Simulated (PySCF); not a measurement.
**C2H10OSi4: density, localisation and related maps**

```xyz
17

C    -0.9386    2.7120    0.9542
C    -1.0694    1.5171    0.9969
Si   -1.2759   -0.3314    1.0266
Si   -2.7132   -1.0746   -0.6142
O     0.1930   -0.9887    0.7714
Si    1.6140   -1.2412    0.0259
Si    2.8467    0.6975    0.1033
H    -0.8250    3.7583    0.9250
H    -1.5413   -0.6879    2.4276
H    -2.9339   -2.5259   -0.5687
H    -4.0283   -0.4429   -0.4565
H    -2.2617   -0.7772   -1.9799
H     1.2694   -1.7027   -1.3289
H     2.1494   -2.3938    0.7595
H     2.1624    1.8664   -0.4638
H     4.0919    0.5372   -0.6599
H     3.2535    1.0899    1.4581
```

Geometry: GFN2-xTB.

Method: wB97X-D/def2-SVPD, SCF density, gas phase (PySCF).

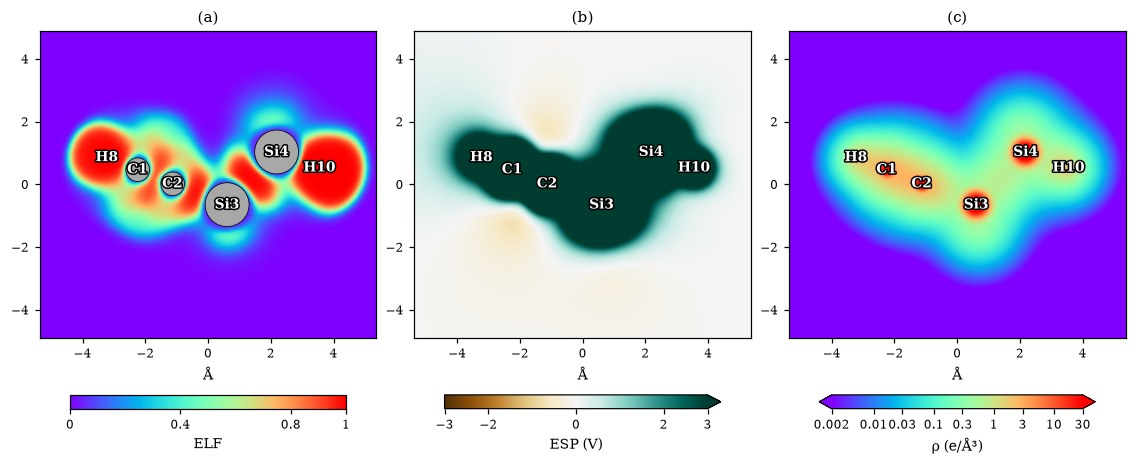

Figure 1. (a) ELF; (b) molecular electrostatic potential; (c) electron density on the plane of atoms Si3, Si4 and H10. Grey discs cover the atomic cores in the ELF map.

What do the fields say about this system?

- Atoms in the plane: C, Si and H.
- C–C (1.20 Å): ρ is about 2.8 e/Å³ halfway; the ELF peaks at about 0.85 between the atoms (a short, multiple covalent bond).
- C–Si (1.86 Å): ρ is about 0.93 e/Å³ halfway; the ELF peaks at about 1 between the atoms: a covalent bond.
- Si–Si (2.30 Å): ρ at the midpoint is about 0.7 e/Å³; the ELF peaks at about 1 between the atoms: localised, covalent bonding.
- C–H (1.05 Å): the density is about 2.1 e/Å³ at the midpoint; the ELF climbs to about 1 towards the hydrogen, as it does in any bond to H: a covalent bond by its length.
- Si–H (1.47 Å): the density is about 0.77 e/Å³ at the midpoint; the ELF climbs to about 1 towards the hydrogen.
- In this plane, outside the dense part of the molecule, the potential is most negative (−0.7 V) near C2.

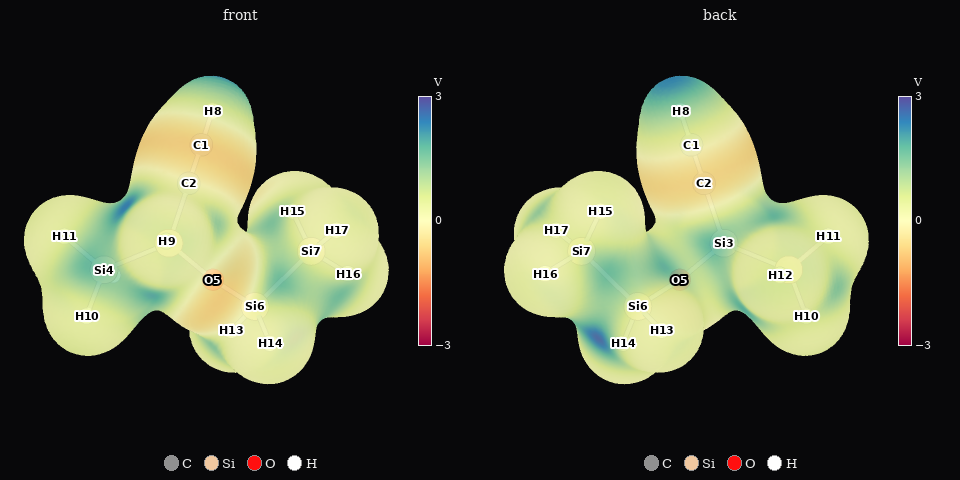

Figure 2. The electrostatic potential painted on the density surface at 0.004 e/bohr³, seen from the front and from behind; the colour scale runs from red (negative) to blue (positive).

Which sites attract a positive test charge, and which a negative one?

A positive charge is drawn to the negative regions and a negative charge to the positive ones. The most negative region (about −0.7 V) lies over C1, C2 and O5, the most positive (about +2.3 V) over Si3, Si6 and H8.

The TDDFT wB97X-D/def2-SVPD run behind this (17 atoms in its input) took 85 s of wall time on one thread of Arm Neoverse V1, with a peak memory of 1.1 GiB. The host was shared with other jobs, which can slow a run.
